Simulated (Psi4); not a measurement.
Run report: HfF₄ (charge +1), single-point calculation

The run: single-point calculation of HfF₄, charge +1, multiplicity 2. Method and program: TPSSh/def2-SVP, UKS (Psi4 1.11).

The run did not end well. The geometry is that of the parent species in another charge or spin state. The geometry comes from this level: PBE0-D4/def2-TZVP.

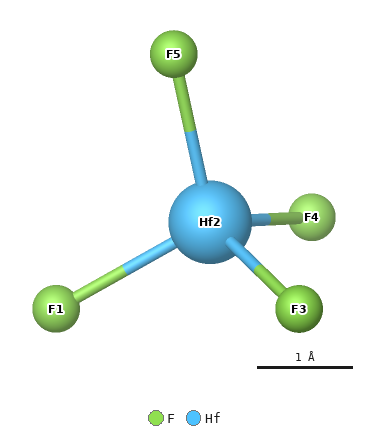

Figure 1. The structure (ball-and-stick view, seen at a tilt; atoms are numbered from 1 in the order of the input). Sticks mark near contacts. Bond lengths as drawn: F–Hf 1.90 Å.

### The input (f4hf.in)
```
memory 2.2 GB

molecule system {
  1 2
  F
  Hf 1 r2
  F 2 r3 1 a3
  F 2 r4 3 a4 1 d4
  F 2 r5 3 a5 1 d5

  r2 = 1.897008
  r3 = 1.897
  a3 = 109.47077
  r4 = 1.897008
  a4 = 109.47141
  d4 = -119.99983
  r5 = 1.897002
  a5 = 109.4711
  d5 = 120.00002
  symmetry c1
  no_reorient
  no_com
}

set globals {
  reference uks
  puream true
  e_convergence 1e-09
  d_convergence 1e-08
  scf_type pk
  dft_radial_points 99
  dft_spherical_points 590
  maxiter 100
}

E, wfn = energy('tpssh/def2-SVP', return_wfn=True)
oeprop(wfn, 'MAYER_INDICES', 'QUADRUPOLE', 'MULLIKEN_CHARGES', title='TPSSH')
```

Run on 1 thread of Intel Xeon @ 2.50GHz (Skylake/Cascade Lake), 189 GiB of memory available, shared host.

Launch command:
```bash
psi4 -n 1 f4hf.in f4hf.out
```

### Log
```
Psi4 1.11 release

   => Loading Basis Set <=

    Name: DEF2-SVP
    Role: ORBITAL
    Keyword: BASIS

    !!!  WARNING: ECP capability is in beta. Please check occupations closely.  !!!

         ---------------------------------------------------------
                                   SCF
                              UKS Reference
                        1 Threads,   2098 MiB Core
         ---------------------------------------------------------

  ==> Geometry <==

    Molecular point group: c1
    Full point group: C1

    Geometry (in Angstrom), charge = 1, multiplicity = 2:

       Center              X                  Y                   Z               Mass
    ------------   -----------------  -----------------  -----------------  -----------------
         F           -0.000000363840     0.000000717155    -1.897007290174    18.998403162730
         HF          -0.000000363840     0.000000717155     0.000000709826   179.946557000000
         F           -0.000000363840    -1.788513008008     0.632319976419    18.998403162730
         F            1.548901025542     0.894257583863     0.632336454805    18.998403162730
         F           -1.548896851687     0.894247914337     0.632344135720    18.998403162730

  Running in c1 symmetry.

  Rotational constants: A =      0.09246  B =      0.09246  C =      0.09246 [cm^-1]
  Rotational constants: A =   2772.01747  B =   2772.01335  C =   2771.99636 [MHz]
  Nuclear repulsion =  203.528549454583668

  Charge       = 1
  Multiplicity = 2
  Electrons    = 47
  Nalpha       = 24
  Nbeta        = 23

  ==> Algorithm <==

  SCF Algorithm Type is PK.
  DIIS enabled.
  MOM disabled.
  Fractional occupation disabled.
  Guess Type is SAD.
  Energy threshold   = 1.00e-09
  Density threshold  = 1.00e-08
  Integral threshold = 1.00e-12

  ==> Primary Basis <==

  Basis Set: DEF2-SVP
    Blend: DEF2-SVP
    Number of shells: 36
    Number of basis functions: 88
    Number of Cartesian functions: 97
    Spherical Harmonics?: true
    Max angular momentum: 3

  Core potential: DEF2-SVP
    Number of shells: 4
    Number of ECP primitives: 10
    Number of ECP core electrons: 60
    Max angular momentum: 3

  ==> DFT Potential <==

   => LibXC <=

    Version 7.1.2

   => Composite Functional: TPSSH <=

    TPSSh Hyb-GGA Exchange-Correlation Functional

    Deriv               =              1
    GGA                 =           TRUE
    Meta                =           TRUE

    Exchange Hybrid     =           TRUE
    MP2 Hybrid          =          FALSE

   => Exchange Functionals <=

    0.9000   Tao, Perdew, Staroverov & Scuseria

   => Exact (HF) Exchange <=

    0.1000               HF

   => Correlation Functionals <=

    1.0000   Tao, Perdew, Staroverov & Scuseria

   => LibXC Density Thresholds  <==

    XC_HYB_MGGA_XC_TPSSH:  1.00E-15

   => Molecular Quadrature <=

    Radial Scheme          =       TREUTLER
    Pruning Scheme         =           NONE
    Nuclear Scheme         =       TREUTLER

    Blocking Scheme        =         OCTREE
    BS radius alpha        =              1
    Pruning alpha          =              1
    Radial Points          =             99
    Spherical Points       =            590
    Total Points           =         282636
    Total Blocks           =           2140
    Max Points             =            256
    Max Functions          =             85
    Weights Tolerance      =       1.00E-15

  ==> Integral Setup <==

  Using in-core PK algorithm.
   Calculation information:
      Number of atoms:                   5
      Number of AO shells:              36
      Number of primitives:             67
      Number of atomic orbitals:        97
      Number of basis functions:        88

      Integral cutoff                 1.00e-12
      Number of threads:                 1

  Performing in-core PK
  Using 15338972 doubles for integral storage.
  We computed 183682 shell quartets total.
  Whereas there are 222111 unique shell quartets.

  ==> DiskJK: Disk-Based J/K Matrices <==

    J tasked:                  Yes
    K tasked:                  Yes
    wK tasked:                  No
    Memory [MiB]:              457
    Schwarz Cutoff:          1E-12

  Cached 50.0% of DFT collocation blocks in 0.618 [GiB].

  Minimum eigenvalue in the overlap matrix is 1.3013221846E-02.
  Reciprocal condition number of the overlap matrix is 3.4894203461E-03.
    Using symmetric orthogonalization.

  ==> Pre-Iterations <==

  SCF Guess: Superposition of Atomic Densities via on-the-fly atomic UHF (no occupation information).

   -------------------------
    Irrep   Nso     Nmo
   -------------------------
     A         88      88
   -------------------------
    Total      88      88
   -------------------------

  ==> Iterations <==

                        Total Energy        Delta E     RMS |[F,P]|

   @UKS iter SAD:  -446.26065811702375   -4.46261e+02   0.00000e+00
   @UKS iter   1:  -446.68011253098666   -4.19454e-01   8.07058e-03 DIIS/ADIIS
   @UKS iter   2:  -443.78406335684542    2.89605e+00   3.30583e-02 DIIS/ADIIS
   @UKS iter   3:  -446.58364331654082   -2.79958e+00   9.21173e-03 DIIS/ADIIS
   @UKS iter   4:  -446.64773931663876   -6.40960e-02   8.44851e-03 DIIS/ADIIS
   @UKS iter   5:  -446.69883681407094   -5.10975e-02   6.96082e-03 DIIS/ADIIS
   @UKS iter   6:  -446.77670775835054   -7.78709e-02   5.31509e-03 DIIS/ADIIS
   @UKS iter   7:  -446.85488445143136   -7.81767e-02   2.90871e-03 DIIS/ADIIS
   @UKS iter   8:  -446.85923283482441   -4.34838e-03   2.80206e-03 DIIS/ADIIS
   @UKS iter   9:  -446.86928803341038   -1.00552e-02   2.27731e-03 DIIS/ADIIS
   @UKS iter  10:  -446.88732478332497   -1.80367e-02   3.75872e-04 DIIS/ADIIS
   @UKS iter  11:  -446.88685725960391    4.67524e-04   5.27304e-04 DIIS/ADIIS
   @UKS iter  12:  -446.88725346093429   -3.96201e-04   4.06752e-04 DIIS/ADIIS
   @UKS iter  13:  -446.88773124511914   -4.77784e-04   1.74237e-04 DIIS/ADIIS
   @UKS iter  14:  -446.88783799104033   -1.06746e-04   1.85989e-05 DIIS
   @UKS iter  15:  -446.88783764270380    3.48337e-07   2.30672e-05 DIIS
   @UKS iter  16:  -446.88783934883270   -1.70613e-06   1.05594e-05 DIIS
   @UKS iter  17:  -446.88783980503513   -4.56202e-07   8.39657e-06 DIIS
   @UKS iter  18:  -446.88784018079588   -3.75761e-07   3.23648e-06 DIIS
   @UKS iter  19:  -446.88784043767595   -2.56880e-07   1.64185e-06 DIIS
   @UKS iter  20:  -446.88784067810445   -2.40429e-07   1.40472e-06 DIIS
   @UKS iter  21:  -446.88784081598192   -1.37877e-07   1.21913e-06 DIIS
   @UKS iter  22:  -446.88784128187285   -4.65891e-07   1.25309e-06 DIIS
   @UKS iter  23:  -446.88784490181757   -3.61994e-06   7.47194e-06 DIIS
   @UKS iter  24:  -446.88784368305221    1.21877e-06   2.78261e-06 DIIS
   @UKS iter  25:  -446.88784589401189   -2.21096e-06   6.55315e-06 DIIS
   @UKS iter  26:  -446.88784697875042   -1.08474e-06   7.74586e-06 DIIS
   @UKS iter  27:  -446.88784877356164   -1.79481e-06   7.48878e-06 DIIS
```

### What the run reported

```tsv
quantity	value
outcome	stopped at the time limit
wall time	3 min
peak memory	0.98 GiB
```

The run was cut off by its time limit, so the output is incomplete.
